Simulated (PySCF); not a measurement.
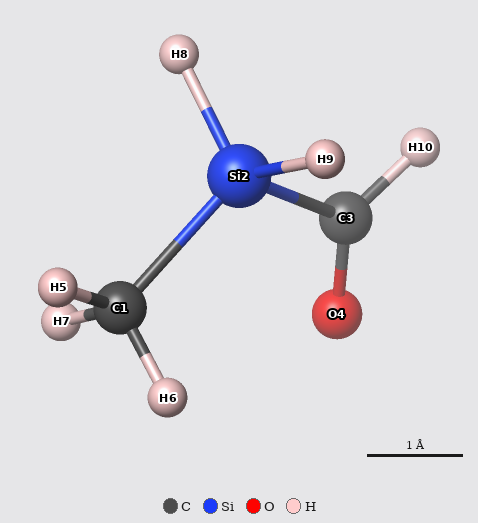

Figure 1. The structure as given in the input (ball-and-stick view, seen at a tilt; atoms are numbered from 1 in the order of the input). Bond lengths as drawn: C–H 1.09 to 1.11 Å, C–O 1.20 Å, C–Si 1.89 to 1.92 Å and H–Si 1.47 Å.

**C2H6OSi: NMR shielding calculation**

The run: NMR shielding calculation of C2H6OSi, SMILES C[SiH2]C=O. Method and program: GIAO PBE0/pcSseg-1 NMR shielding, non-relativistic, gas phase (PySCF 2.14.0).

The geometry comes from this level: GFN2-xTB. Figures and captions count atoms from 1; the log counts them from 0 in places.

The program's output
```
coarse grid: 8608 points
cycle   1  E = -444.0364161632  dE =  2.577e-01  |g| = 7.521e-01  |ddm| = 2.694e+00
cycle   2  E = -443.6282520224  dE =  4.082e-01  |g| = 1.603e+00  |ddm| = 1.815e+00
cycle   3  E = -444.1503599713  dE = -5.221e-01  |g| = 1.205e-01  |ddm| = 1.412e+00
cycle   4  E = -444.1530652879  dE = -2.705e-03  |g| = 6.237e-02  |ddm| = 1.205e-01
cycle   5  E = -444.1539603939  dE = -8.951e-04  |g| = 9.001e-03  |ddm| = 4.637e-02
cycle   6  E = -444.1539791252  dE = -1.873e-05  |g| = 2.419e-03  |ddm| = 8.215e-03
cycle   7  E = -444.1539802967  dE = -1.172e-06  |g| = 8.164e-04  |ddm| = 3.015e-03
final grid: 77784 points
cycle   8  E = -444.1875392728  dE = -1.071e-06  |g| = 1.082e-02  |ddm| = 1.419e-02
cycle   9  E = -444.1874786969  dE =  6.058e-05  |g| = 2.100e-02  |ddm| = 1.665e-02
cycle  10  E = -444.1875610343  dE = -8.234e-05  |g| = 1.844e-03  |ddm| = 1.190e-02
cycle  11  E = -444.1875618236  dE = -7.893e-07  |g| = 1.291e-04  |ddm| = 1.425e-03
cycle  12  E = -444.1875618268  dE = -3.273e-09  |g| = 4.274e-05  |ddm| = 1.382e-04
cycle  13  E = -444.1875618273  dE = -4.413e-10  |g| = 1.109e-05  |ddm| = 5.123e-05
```

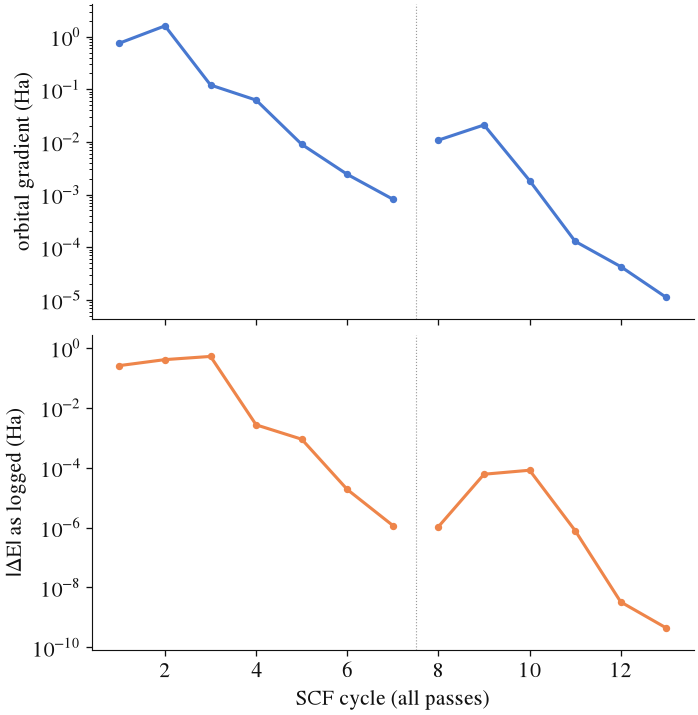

Figure 2. Convergence of the self-consistent field: orbital gradient and size of the energy change against the SCF cycle. The dotted line marks the change from a coarse to the final integration grid. The first 7 cycles use a coarse grid, the final grid takes over at cycle 8, and the field converges after 13 cycles in all.

```
converged SCF energy = -444.1875618273

GIAO shielding tensors (ppm)
atom      isotropic    diamagn.    paramagn.     s11        s22        s33       span
  0 C      198.428     253.243     -54.815    192.902    200.777    201.605      8.703
  1 Si     406.092     880.855    -474.764    363.601    389.261    465.414    101.813
  2 C      -58.771     252.620    -311.391   -187.820    -84.198     95.705    283.525
  3 O     -609.167     400.376   -1009.543  -1690.557   -555.967    419.023   2109.580
  4 H       31.667      29.697       1.970     27.023     28.679     39.299     12.276
  5 H       31.343      30.830       0.512     27.212     28.009     38.808     11.595
  6 H       31.348      30.839       0.510     27.225     28.014     38.806     11.581
  7 H       27.364      29.341      -1.978     24.259     25.919     31.913      7.654
  8 H       27.369      29.337      -1.968     24.272     25.926     31.909      7.638
  9 H       19.299      27.520      -8.221     13.643     20.082     24.173     10.530
```

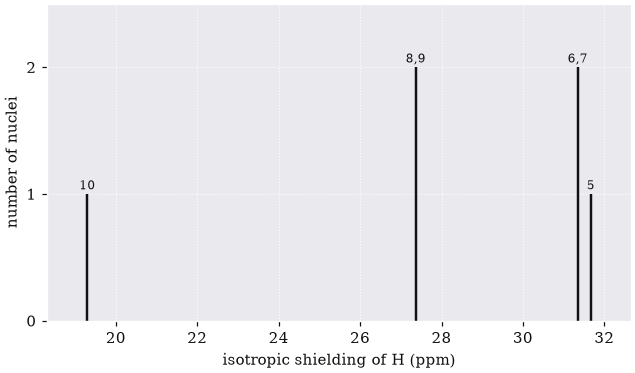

Figure 3. Isotropic shieldings of the hydrogen nuclei in this fixed geometry, labelled by atom number; shielding grows to the right, so chemical shift grows to the left. The least shielded is H10 (19.3 ppm), the most shielded H5 (31.7 ppm).

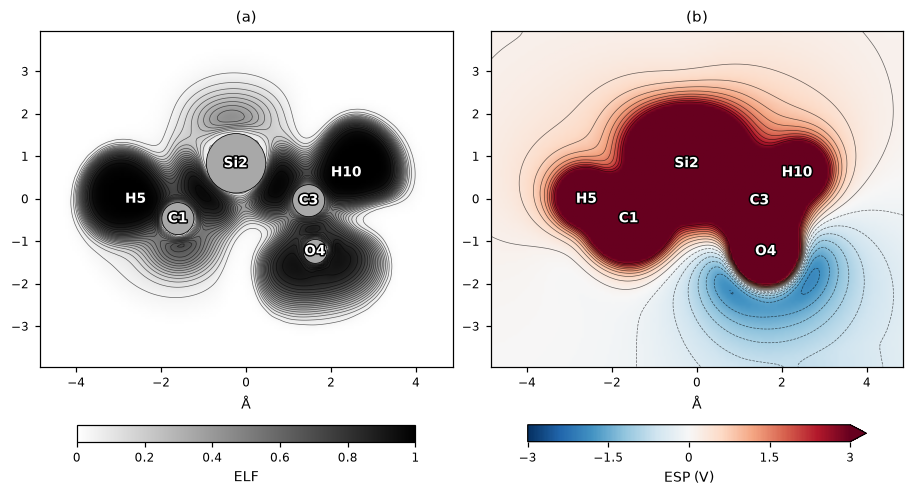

Figure 4. (a) ELF; (b) molecular electrostatic potential on the plane of atoms Si2, C3 and O4. Grey discs, where drawn, cover atomic cores. C–O (1.20 Å): the ELF peaks at about 0.90 between the atoms (a double or triple bond). C–Si (1.89 Å): the ELF peaks at about 0.95 between the atoms, as expected for localised, shared-pair bonding.

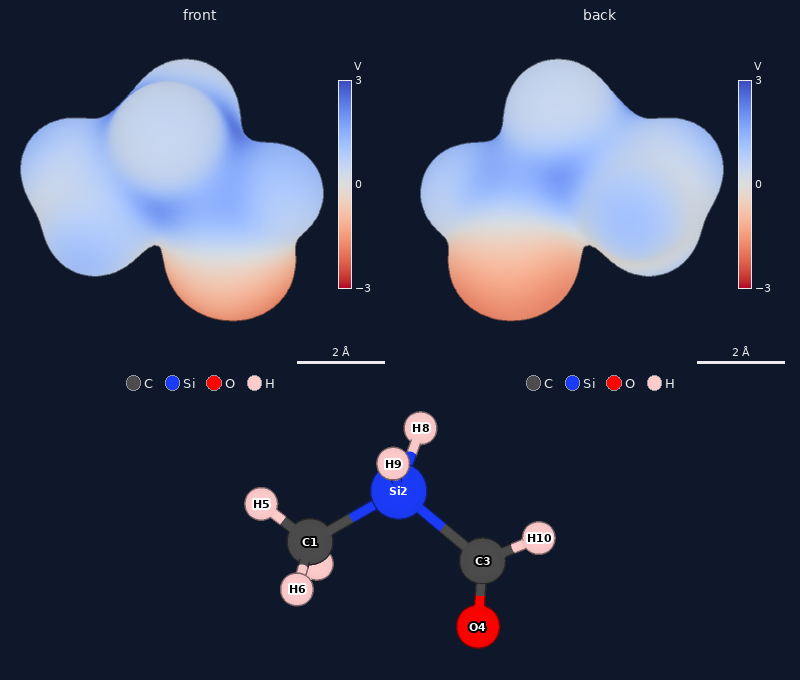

Figure 5. The molecular electrostatic potential painted on the density surface at 0.004 e/bohr³, seen at a tilt and from behind; red is negative and blue positive. The bare structure is drawn below in the same view. Its dipole moment is 2.16 D.

The run was set up as follows.

The input
```
{"job": {"kind": "nmr", "xc": "PBE0", "basis": "pcSseg-1"}, "charge": 0, "multiplicity": 1}
C      1.427866    -0.302886     0.027578
Si    -0.150265     0.737373     0.016905
C     -1.675919    -0.429422    -0.061906
O     -1.617056    -1.631718    -0.104853
H      2.315769     0.321786     0.073388
H      1.498538    -0.916127    -0.867476
H      1.448812    -0.974134     0.882663
H     -0.313814     1.532765     1.238562
H     -0.248084     1.607842    -1.159649
H     -2.676962     0.059175    -0.067739
```

The first line tells a small driver script what to run in PySCF; the rest is the geometry in Å.

Launch command:
```bash
OMP_NUM_THREADS=1 python <driver script> task.json out
```

Key numbers

```json
{"quantity": "outcome", "value": "converged"}
{"quantity": "total energy", "value": "−444.187562 hartree"}
{"quantity": "HOMO", "value": "−6.87 eV"}
{"quantity": "LUMO", "value": "−1.29 eV"}
{"quantity": "dipole moment", "value": "2.16 D"}
{"quantity": "isotropic shielding, C", "value": "−58.8 to 198.4 ppm"}
{"quantity": "isotropic shielding, Si", "value": "406.1 ppm"}
{"quantity": "isotropic shielding, O", "value": "−609.2 ppm"}
{"quantity": "isotropic shielding, H", "value": "19.3 to 31.7 ppm"}
{"quantity": "hardware", "value": "1 CPU thread, shared host"}
{"quantity": "wall time", "value": "7.1 s"}
{"quantity": "peak memory", "value": "0.49 GiB"}
```

Hardware used: one thread of Arm Neoverse V2. The machine was shared with other jobs.
